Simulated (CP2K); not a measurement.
**SVWN5/6-31G(d) (spherical functions) run of C4H10S (SMILES CCSCC)**

Aim: the energy change on altering one bond length of C4H10S at SVWN5/6-31G* (spherical functions), from 2 runs. 

Program for the calculation: CP2K 2026.2.

### 1 Starting point

The species is C4H10S (15 atoms), meant as a singlet with charge 0. SMILES: `CCSCC`. The coordinates come from a PBE0-D4/def2-TZVP relaxation. This is one conformer, not always the lowest.

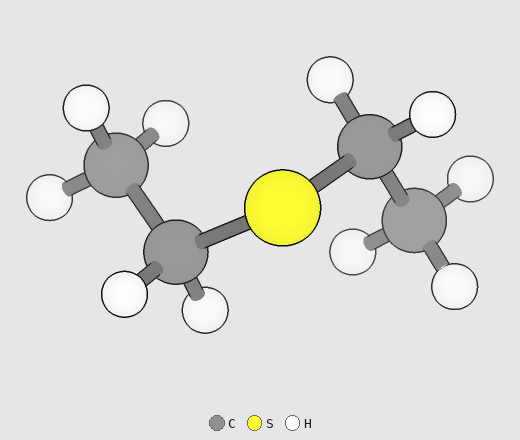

The structure, seen from a chosen angle (carbon grey, sulfur yellow, hydrogen white).

### 2 The energy at SVWN5/6-31G(d) (spherical functions)

The input, run.inp:

```
&global
  project run
  run_type ENERGY
  print_level MEDIUM
&end
&force_eval
  method QUICKSTEP
  &dft
    basis_set_file_name ./6_31gs.basis
    potential_file_name POTENTIAL
    &qs
      method GAPW
      eps_default 1.0E-10
    &end
    # real-space grids
    &mgrid
      cutoff 280
      rel_cutoff 50
      ngrids 4
    &end
    &poisson
      periodic NONE
      poisson_solver MULTIPOLE
    &end
    # self-consistent field
    &scf
      scf_guess ATOMIC
      eps_scf 1.0E-06
      max_scf 50
      &ot
        minimizer DIIS
        preconditioner FULL_ALL
      &end
      &outer_scf
        eps_scf 1.0E-06
        max_scf 8
      &end
    &end
    &xc
      &xc_functional
        &lda_x
        &end
        &lda_c_vwn
        &end
      &end
    &end
    # extra output
    &print
      &moments
        periodic F
        reference COM
        max_moment 1
      &end
      &mo_cubes
        nlumo 3
        nhomo -1
        write_cube F
      &end
      &lowdin ON
      &end
      &hirshfeld OFF
      &end
    &end
  &end
  # structure
  &subsys
    &cell
      abc 12.3 10.1 10.4
      periodic NONE
    &end
    &coord
      C     -1.973500     0.077200    -0.225200
      C     -0.909300    -0.781100    -0.878900
      S      0.234800    -1.576900     0.269900
      C      1.046600    -0.160100     1.041900
      C      1.852100     0.706000     0.094600
      H     -2.543000    -0.499300     0.506200
      H     -2.666800     0.464900    -0.977100
      H     -1.537200     0.936200     0.289400
      H     -1.365700    -1.620400    -1.409900
      H     -0.344200    -0.212900    -1.622000
      H      0.307100     0.431800     1.587200
      H      1.697200    -0.614700     1.793500
      H      2.597900     0.111800    -0.436800
      H      1.214400     1.189000    -0.649100
      H      2.367900     1.497700     0.645600
    &end
    &topology
      &center_coordinates
      &end
    &end
    &kind C
      basis_set 6-31Gs
      potential ALL
      lebedev_grid 194
      radial_grid 100
    &end
    &kind S
      basis_set 6-31Gs
      potential ALL
      lebedev_grid 194
      radial_grid 100
    &end
    &kind H
      basis_set 6-31Gs
      potential ALL
      lebedev_grid 194
      radial_grid 100
    &end
  &end
&end
```

Started as:

```
$ OMP_NUM_THREADS=1 cp2k.psmp -i run.inp -o run.out
```

The log of the run:

```text
CP2K| version string:                                       CP2K version 2026.2
[...]
 GLOBAL| Method name                                                        CP2K
[...]
 GLOBAL| Run type                                                         ENERGY
[...]
 DFT| Spin restricted Kohn-Sham (RKS) calculation                            RKS
 DFT| Multiplicity                                                             1
[...]
 DFT| Charge                                                                   0
[...]
 FUNCTIONAL| LDA_X:
[...]
 FUNCTIONAL| LDA_C_VWN:
[...]
 QS| Method:                                                                GAPW
[...]
 QS| Density cutoff [a.u.]:                                                140.0
[...]
 QS| Relative density cutoff [a.u.]:                                        25.0
[...]
                             - Atoms:                                         15
[...]
                             - Spherical basis functions:                     94
[...]
 Number of electrons:                                                         50
[...]
     1 OT DIIS     0.15E+00    0.6     0.65913122      -475.6599432091 -4.76E+02
[...]
     8 OT DIIS     0.15E+00    0.7     0.00000045      -553.7158740752 -7.76E-10
  *** SCF run converged in     8 steps ***
[...]
  Overlap energy of the core charge distribution:               0.00000836344603
  Self energy of the core charge distribution:               -302.49921819373878
  Core Hamiltonian energy:                                   -252.41851174699204
  Hartree energy:                                              89.39357741850183
  Exchange-correlation energy:                                -13.79102466672656
[...]
                     Mulliken Population Analysis
 #  Atom  Element  Kind  Atomic population                           Net charge
       1     C        1          6.527752                             -0.527752
       2     C        1          6.471994                             -0.471994
       3     S        2         15.914842                              0.085158
       4     C        1          6.472236                             -0.472236
       5     C        1          6.527595                             -0.527595
       6     H        3          0.806352                              0.193648
       7     H        3          0.820125                              0.179875
       8     H        3          0.820528                              0.179472
       9     H        3          0.792613                              0.207387
      10     H        3          0.803349                              0.196651
      11     H        3          0.803204                              0.196796
      12     H        3          0.792961                              0.207039
[...]
  Dipole moment [Debye]
    X= -0.2660171E+00 Y=  0.1803835E+01 Z= -0.3066469E+00  Total=      1.8489507
[...]
 HOMO - LUMO gap [eV] :    5.446025
 ENERGY| Total FORCE_EVAL ( QS ) energy [hartree]           -553.715874075220995
[...]
```

It took 41 s on 1 thread of Arm Neoverse V1, shared host; peak memory 0.64 GiB.

### 3 The distorted shape

The input, gas.inp:

```
&global
   project_name gas
   run_type ENERGY
   print_level MEDIUM
&end

&force_eval
   method QS
   &dft
      basis_set_file_name ./6_31gs.basis
      potential_file_name POTENTIAL
      charge 0
      multiplicity 1
      &qs
         method GAPW
         eps_default 1.0E-10
      &end
      &mgrid
         cutoff 280
         rel_cutoff 50
         ngrids 4
      &end
      &poisson
         periodic NONE
         poisson_solver MULTIPOLE
      &end
      &scf
         scf_guess ATOMIC
         eps_scf 1.0E-07
         max_scf 150
         added_mos 3
         &diagonalization
            algorithm STANDARD
         &end
         &mixing
            method DIRECT_P_MIXING
            alpha 0.4
         &end
      &end
      &xc
         &xc_functional
            &lda_x
            &end
            &lda_c_vwn
            &end
         &end
      &end
      &print
         &moments
            periodic F
            reference COM
            max_moment 1
         &end
         &mo ON
            energies T
            occupation_numbers T
            ndigits 6
            &each
               qs_scf 0
            &end
            add_last NUMERIC
         &end
         &lowdin ON
         &end
         &hirshfeld OFF
         &end
      &end
   &end
   &subsys
      &cell
         abc [angstrom] 12.6 10.1 10.4
         periodic NONE
      &end
      &coord
         C      4.201305     5.446064     5.085178
         C      5.584795     4.330250     4.235350
         S      6.728895     3.534450     5.384150
         C      7.540695     4.951250     6.156150
         C      8.346195     5.817350     5.208850
         H      3.631805     4.869564     5.816578
         H      3.508005     5.833764     4.333278
         H      4.637605     6.305064     5.599778
         H      5.128395     3.490950     3.704350
         H      6.149895     4.898450     3.492250
         H      6.801195     5.543150     6.701450
         H      8.191295     4.496650     6.907750
         H      9.091995     5.223150     4.677450
         H      7.708495     6.300350     4.465150
         H      8.861995     6.609050     5.759850
      &end
      &kind C
         basis_set 6-31Gs
         potential ALL
         lebedev_grid 194
         radial_grid 100
      &end
      &kind S
         basis_set 6-31Gs
         potential ALL
         lebedev_grid 194
         radial_grid 100
      &end
      &kind H
         basis_set 6-31Gs
         potential ALL
         lebedev_grid 194
         radial_grid 100
      &end
   &end
&end
```

Started as:

```
$ OMP_NUM_THREADS=1 cp2k.psmp -i gas.inp -o gas.out
```

The log of the run:

```text
CP2K| version string:                                       CP2K version 2026.2
[...]
 GLOBAL| Method name                                                        CP2K
[...]
 GLOBAL| Run type                                                         ENERGY
[...]
 DFT| Spin restricted Kohn-Sham (RKS) calculation                            RKS
 DFT| Multiplicity                                                             1
[...]
 DFT| Charge                                                                   0
[...]
 FUNCTIONAL| LDA_X:
[...]
 FUNCTIONAL| LDA_C_VWN:
[...]
 QS| Method:                                                                GAPW
[...]
 QS| Density cutoff [a.u.]:                                                140.0
[...]
 QS| Relative density cutoff [a.u.]:                                        25.0
[...]
                             - Atoms:                                         15
[...]
                             - Spherical basis functions:                     94
[...]
 Number of electrons:                                                         50
[...]
     1 P_Mix/Diag. 0.40E+00    0.6     0.45875095      -554.0696124007 -5.54E+02
[...]
    16 DIIS/Diag.  0.57E-07    0.7     0.00000007      -553.6613665674 -1.02E-12
  *** SCF run converged in    16 steps ***
[...]
  Overlap energy of the core charge distribution:               0.00000828255018
  Self energy of the core charge distribution:               -302.49921819373878
  Core Hamiltonian energy:                                   -252.76319238715672
  Hartree energy:                                              89.71899943990955
  Exchange-correlation energy:                                -13.66311296505572
[...]
                     Mulliken Population Analysis
 #  Atom  Element  Kind  Atomic population                           Net charge
       1     C        1          6.547118                             -0.547118
       2     C        1          6.470294                             -0.470294
       3     S        2         15.898984                              0.101016
       4     C        1          6.467566                             -0.467566
       5     C        1          6.528911                             -0.528911
       6     H        3          0.809965                              0.190035
       7     H        3          0.820683                              0.179317
       8     H        3          0.821042                              0.178958
       9     H        3          0.795054                              0.204946
      10     H        3          0.801720                              0.198280
      11     H        3          0.798984                              0.201016
      12     H        3          0.795336                              0.204664
[...]
  Dipole moment [Debye]
    X= -0.5127448E-01 Y=  0.1710235E+01 Z= -0.1677196E+00  Total=      1.7192043
 ENERGY| Total FORCE_EVAL ( QS ) energy [hartree]           -553.661366567430491
[...]
```

Wall time 12 s (1 thread of Arm Neoverse V1, shared host); peak memory 0.65 GiB.

### 4 Outcome

Level: SVWN5/6-31G* (spherical functions).

```
                                                         quantity          value
                                        first shape: total energy  -553.71587 Eh
                                       first shape: dipole moment         1.85 D
                                         first shape: HOMO energy       -4.87 eV
                                         first shape: LUMO energy        0.57 eV
                                       first shape: HOMO–LUMO gap        5.45 eV
                                    distorted shape: total energy  -553.66137 Eh
                                   distorted shape: dipole moment         1.72 D
                                     distorted shape: HOMO energy       -4.90 eV
                                     distorted shape: LUMO energy       -0.13 eV
                                   distorted shape: HOMO–LUMO gap        4.77 eV
energy change with the C1–C2 bond stretched from 1.515 to 1.970 Å       1.483 eV
```

With the C1–C2 bond stretched from 1.515 to 1.970 Å the energy rises by 1.48 eV (34 kcal/mol). The first shape isn't relaxed at this level, so the change isn't measured from a minimum.
